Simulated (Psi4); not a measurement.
# One shape, several levels: doublet CH2ClF+

Aim: a comparison of 6 runs (UB3LYP/6-31G*, U-wB97M-V/aug-cc-pVDZ, U-wB97X-V/aug-cc-pVDZ, UB2PLYP/aug-cc-pVDZ, UB3LYP/aug-cc-pVDZ, UM06-2X/aug-cc-pVDZ) of doublet CH2ClF+. 

The calculation is run with Psi4 1.11.

1 further run of the same task is left out (set aside as unsound or not needed).

## (1) Starting point

CH2ClF+: 5 atoms, total charge +1, spin state doublet. As SMILES of the parent species, `FCCl`. Geometry: relaxed at PBE0-D4/def2-TZVP. That shape belongs to the parent species and isn't relaxed for this state.

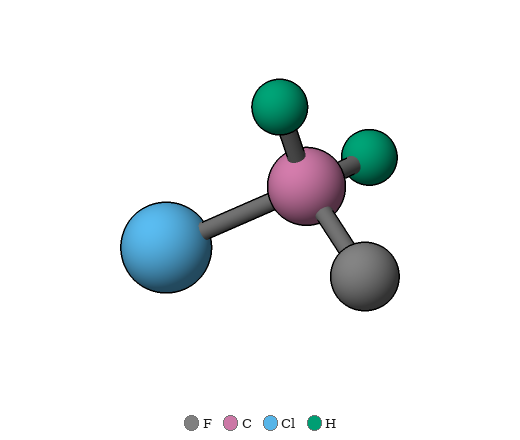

The structure, seen from a chosen angle (fluorine grey, carbon pink, chlorine blue, hydrogen teal).

## (2) Energy and gradient at UB3LYP/6-31G(d) (spherical functions) (run 1)

Input file job.dat:

```
memory 2.2 GB

molecule geom {
  1 2
  F
  C 1 r2
  Cl 2 r3 1 a3
  H 2 r4 1 a4 3 d4
  H 2 r5 4 a5 1 d5

  r2 = 1.354563
  r3 = 1.766415
  a3 = 110.48425
  r4 = 1.089325
  a4 = 109.25586
  d4 = -118.39153
  r5 = 1.089323
  a5 = 112.30057
  d5 = 121.38929
  symmetry c1
  no_reorient
  no_com
}

set globals {
  basis 6-31G*
  reference uks
  puream true
  e_convergence 1e-09
  d_convergence 1e-08
  scf_type pk
  dft_radial_points 99
  dft_spherical_points 590
  maxiter 100
}

result, w = gradient("b3lyp", return_wfn=True)
```

Launch:

```
$ psi4 -i job.dat -o job.out -n 1
```

job.out:

```text
[...]
  Running in c1 symmetry.
[...]
  Nuclear repulsion =  101.669878363896174
[...]
  Multiplicity = 2
[...]
  Nalpha       = 17
  Nbeta        = 16
[...]
    Number of basis functions: 50
[...]
   @UKS iter   1:  -598.85618473558156    2.28328e-01   6.18087e-03 ADIIS/DIIS
[...]
   @UKS iter  14:  -598.90382811610289   -2.27374e-13   2.67111e-09 DIIS
[...]
   @S^2 Observed:                7.522712586E-01
[...]
  @UKS Final Energy:  -598.90382811610289
   => Energetics <=
    Nuclear Repulsion Energy =            101.6698783638961743
    One-Electron Energy =               -1018.8117534633169043
    Two-Electron Energy =                 354.1505721630059611
    DFT Exchange-Correlation Energy =     -35.9125251796880676
    Empirical Dispersion Energy =           0.0000000000000000
    VV10 Nonlocal Energy =                  0.0000000000000000
    Total Energy =                       -598.9038281161027726
[...]
  -Total Gradient:
     Atom            X                  Y                   Z
    ------   -----------------  -----------------  -----------------
       1       -0.000000185538    -0.002642601633    -0.023524440950
       2        0.000001053032     0.018816416171     0.050729742990
       3        0.000000008298    -0.000646787122    -0.005089206010
       4        0.010900478788    -0.007758905606    -0.011053037456
       5       -0.010901354465    -0.007759478261    -0.011053216411
[...]
```

It took 9.3 s on 1 thread of Intel Xeon 6975P-C (Granite Rapids), shared host; peak memory 0.59 GiB.

## (3) A single-point energy at U-wB97M-V/aug-cc-pVDZ (run 2)

Input file ch2clf_ase.py:

```python
import numpy as np
from ase.calculators.psi4 import Psi4
from ase import Atoms

mol = Atoms(['F', 'C', 'Cl', 'H', 'H'], positions=[
    [-0.970450, 0.560520, 0.766500],
    [0.083560, 0.089320, 0.058070],
    [-0.422970, -1.232890, -0.998060],
    [0.832130, -0.302600, 0.745580],
    [0.477720, 0.885670, -0.572080],
])
calc = Psi4(atoms=mol, method='wb97m-v', basis='aug-cc-pVDZ', memory='2200MB', num_threads=1, charge=1, multiplicity=2, label='psi4-calc', reference='uks')
calc.psi4.set_options({'puream': True, 'e_convergence': 1e-09, 'd_convergence': 1e-08, 'scf_type': 'pk', 'dft_radial_points': 99, 'dft_spherical_points': 590, 'maxiter': 100})
mol.calc = calc

print(f'energy: {mol.get_potential_energy():.6f} eV')
```

Launch:

```
$ python ch2clf_ase.py
```

psi4-calc.dat:

```text
[...]
  Running in c1 symmetry.
[...]
  Nuclear repulsion =  101.669889195457586
[...]
  Multiplicity = 2
[...]
  Nalpha       = 17
  Nbeta        = 16
[...]
    Number of basis functions: 91
[...]
   @UKS iter   1:  -598.81652904323130    1.45240e-01   3.27429e-03 ADIIS/DIIS
[...]
   @UKS iter  14:  -598.86625349825169   -2.50111e-12   2.86778e-09 DIIS
[...]
   @S^2 Observed:                7.524004433E-01
[...]
  @UKS Final Energy:  -598.86625349825169
   => Energetics <=
    Nuclear Repulsion Energy =            101.6698891954575856
    One-Electron Energy =               -1018.4002538500465107
    Two-Electron Energy =                 351.3185194467885140
    DFT Exchange-Correlation Energy =     -33.5917587584032518
    Empirical Dispersion Energy =           0.0000000000000000
    VV10 Nonlocal Energy =                  0.1373504679519784
    Total Energy =                       -598.8662534982516945
[...]
 Multipole Moments:
 ------------------------------------------------------------------------------------
     Multipole            Electronic (a.u.)      Nuclear  (a.u.)        Total (a.u.)
 ------------------------------------------------------------------------------------
 L = 1.  Multiply by 2.5417464519 to convert [e a0] to [Debye]
 Dipole X            :         -1.4923047            2.5379658            1.0456611
 Dipole Y            :         -1.3631525            1.1537883           -0.2093642
 Dipole Z            :         -0.8279098            0.3578521           -0.4700577
 Magnitude           :                                                    1.1654161
[...]
```

On the terminal:

```text
energy: -16295.980801 eV
```

It took 68 s on 1 thread of Intel Xeon 6975P-C (Granite Rapids), shared host; peak memory 1.5 GiB.

Runs 3 to 4 aren't shown in full; the table further down has their settings and results.

## (4) Energy and gradient at UB3LYP/aug-cc-pVDZ (run 5)

Input file ch2clf_ase.py:

```python
import numpy as np
from ase.calculators.psi4 import Psi4
from ase import Atoms

mol = Atoms(['F', 'C', 'Cl', 'H', 'H'], positions=[
    [-0.970450, 0.560520, 0.766500],
    [0.083560, 0.089320, 0.058070],
    [-0.422970, -1.232890, -0.998060],
    [0.832130, -0.302600, 0.745580],
    [0.477720, 0.885670, -0.572080],
])
calc = Psi4(atoms=mol, method='b3lyp', basis='aug-cc-pVDZ', memory='2200MB', num_threads=1, charge=1, multiplicity=2, label='ch2clf', reference='uks')
calc.psi4.set_options({'puream': True, 'e_convergence': 1e-09, 'd_convergence': 1e-08, 'scf_type': 'pk', 'dft_radial_points': 99, 'dft_spherical_points': 590, 'maxiter': 100})
mol.calc = calc

forces = mol.get_forces()
print(f'energy: {mol.get_potential_energy():.6f} eV')
print('forces / eV A^-1')
print(np.round(forces, 5))
```

Launch:

```
$ python ch2clf_ase.py
```

ch2clf.dat:

```text
[...]
  Running in c1 symmetry.
[...]
  Nuclear repulsion =  101.669889195457586
[...]
  Multiplicity = 2
[...]
  Nalpha       = 17
  Nbeta        = 16
[...]
    Number of basis functions: 91
[...]
   @UKS iter   1:  -598.84483725842733    2.71587e-01   4.90978e-03 ADIIS/DIIS
[...]
   @UKS iter  14:  -598.95476567229468   -1.36424e-12   1.87021e-09 DIIS
[...]
   @S^2 Observed:                7.527121351E-01
[...]
  @UKS Final Energy:  -598.95476567229468
   => Energetics <=
    Nuclear Repulsion Energy =            101.6698891954575856
    One-Electron Energy =               -1018.6223491396634699
    Two-Electron Energy =                 353.8848234753725706
    DFT Exchange-Correlation Energy =     -35.8871292034614484
    Empirical Dispersion Energy =           0.0000000000000000
    VV10 Nonlocal Energy =                  0.0000000000000000
    Total Energy =                       -598.9547656722947977
[...]
  -Total Gradient:
     Atom            X                  Y                   Z
    ------   -----------------  -----------------  -----------------
       1       -0.014638183346     0.004833830032     0.008296706179
       2        0.047837822095    -0.003606850079    -0.016121052206
       3       -0.004163056632     0.001366180601     0.002351764296
       4       -0.017299864591     0.008050457158    -0.007626930593
       5       -0.011725508465    -0.010640761607     0.013099072898
[...]
```

The script printed:

```text
energy: -16298.389340 eV
forces / eV A^-1
[[ 0.75273 -0.24857 -0.42663]
 [-2.45992  0.18547  0.82898]
 [ 0.21407 -0.07025 -0.12093]
 [ 0.88959 -0.41397  0.39219]
 [ 0.60295  0.54717 -0.67358]]
```

Wall time 22 s (1 thread of Intel Xeon 6975P-C (Granite Rapids), shared host); peak memory 1.2 GiB.

## (5) Energy and forces at UM06-2X/aug-cc-pVDZ (run 6)

Input file ch2clf.xyz:

```xyz
5
CH2ClF
F     -0.970450     0.560520     0.766500
C      0.083560     0.089320     0.058070
Cl    -0.422970    -1.232890    -0.998060
H      0.832130    -0.302600     0.745580
H      0.477720     0.885670    -0.572080
```

Input file ch2clf.py:

```python
import psi4

psi4.set_memory(2200000000)
psi4.set_num_threads(1)
psi4.set_output_file('ch2clf.out', False)

with open('ch2clf.xyz') as f:
    atoms = ''.join(f.readlines()[2:])
m = psi4.geometry('1 2\n' + atoms + 'symmetry c1')

options = {'basis': 'aug-cc-pVDZ', 'reference': 'uks', 'puream': True, 'e_convergence': 1e-09, 'd_convergence': 1e-08, 'scf_type': 'pk', 'dft_radial_points': 99, 'dft_spherical_points': 590, 'maxiter': 100}
psi4.set_options(options)

energy_value, wavefunction = psi4.gradient('m06-2x', return_wfn=True)
psi4.oeprop(wavefunction, 'DIPOLE', 'MULLIKEN_CHARGES', 'QUADRUPOLE', title='M06-2X')
print('gradient / Eh bohr^-1')
print(energy_value.np.round(6))
print(f'energy = {wavefunction.energy():.10f} Eh')
```

Launch:

```
$ python ch2clf.py
```

ch2clf.out:

```text
[...]
  Running in c1 symmetry.
[...]
  Nuclear repulsion =  101.669889195457586
[...]
  Multiplicity = 2
[...]
  Nalpha       = 17
  Nbeta        = 16
[...]
    Number of basis functions: 91
[...]
   @UKS iter   1:  -598.80661792288356    1.91514e-01   3.39556e-03 ADIIS/DIIS
[...]
   @UKS iter  14:  -598.85964835110053   -1.81899e-12   3.03677e-09 DIIS
[...]
   @S^2 Observed:                7.531107980E-01
[...]
  @UKS Final Energy:  -598.85964835110053
   => Energetics <=
    Nuclear Repulsion Energy =            101.6698891954575856
    One-Electron Energy =               -1018.5530240357377352
    Two-Electron Energy =                 339.1638509760428519
    DFT Exchange-Correlation Energy =     -21.1403644868633336
    Empirical Dispersion Energy =           0.0000000000000000
    VV10 Nonlocal Energy =                  0.0000000000000000
    Total Energy =                       -598.8596483511005317
[...]
  -Total Gradient:
     Atom            X                  Y                   Z
    ------   -----------------  -----------------  -----------------
       1       -0.018129702999     0.011305734819     0.015072263418
       2        0.045342661281    -0.013071168149    -0.023985019460
       3       -0.002879651623    -0.001100954326    -0.000218302276
       4       -0.014628842648     0.009833555827    -0.004751311342
       5       -0.009621056359    -0.006958028173     0.013868177483
[...]
  Mulliken Charges: (a.u.)
   Center  Symbol    Alpha    Beta     Spin     Total
       1     F     4.64732  4.62049  0.02682 -0.26781
       2     C     2.67539  2.67502  0.00037  0.64959
       3    CL     8.61591  7.78743  0.82847  0.59666
       4     H     0.53069  0.45853  0.07217  0.01078
       5     H     0.53069  0.45853  0.07217  0.01078
   Total alpha = 17.00000, Total beta = 16.00000, Total charge =  1.00000
```

The script printed:

```text
gradient / Eh bohr^-1
[[-0.01813   0.011306  0.015072]
 [ 0.045343 -0.013071 -0.023985]
 [-0.00288  -0.001101 -0.000218]
 [-0.014629  0.009834 -0.004751]
 [-0.009621 -0.006958  0.013868]]
energy = -598.8596483511 Eh
```

Wall time 38 s (1 thread of Intel Xeon 6975P-C (Granite Rapids), shared host); peak memory 1.4 GiB.

## (6) All runs side by side

```
run                                                  level      task  frozen core orbitals  energy (Eh)  HOMO energy (eV)  LUMO energy (eV)   ⟨S²⟩  wall time
  1                    UB3LYP/6-31G* (spherical functions)  gradient                     0  -598.903828            -17.14            -14.52  0.752      9.3 s
  2                                  U-wB97M-V/aug-cc-pVDZ    energy                     0  -598.866253            -19.85            -12.24  0.752       68 s
  3                                  U-wB97X-V/aug-cc-pVDZ    energy                     0  -598.821126            -19.98            -12.18  0.753       53 s
  4  UB2PLYP/aug-cc-pVDZ (density fitting for correlation)    energy                     7  -598.683317            -19.10            -12.77  0.755       15 s
  5                                     UB3LYP/aug-cc-pVDZ  gradient                     0  -598.954766            -17.27            -14.60  0.753       22 s
  6                                    UM06-2X/aug-cc-pVDZ  gradient                     0  -598.859648            -19.10            -13.42  0.753       38 s
```

## (7) Summary of results

| quantity | value |
| --- | --- |
| run 6: total energy | -598.85965 Eh |
| run 6: HOMO energy (highest over α and β) | -19.10 eV |
| run 6: LUMO energy (lowest over α and β) | -13.42 eV |
| run 6: ⟨S²⟩ | 0.753 |
| run 6: largest force on an atom | 2.722 eV/Å |

**Reading.** Totals of different functionals can't be ranked against each other. All runs together took 3.4 min, the longest 68 s.
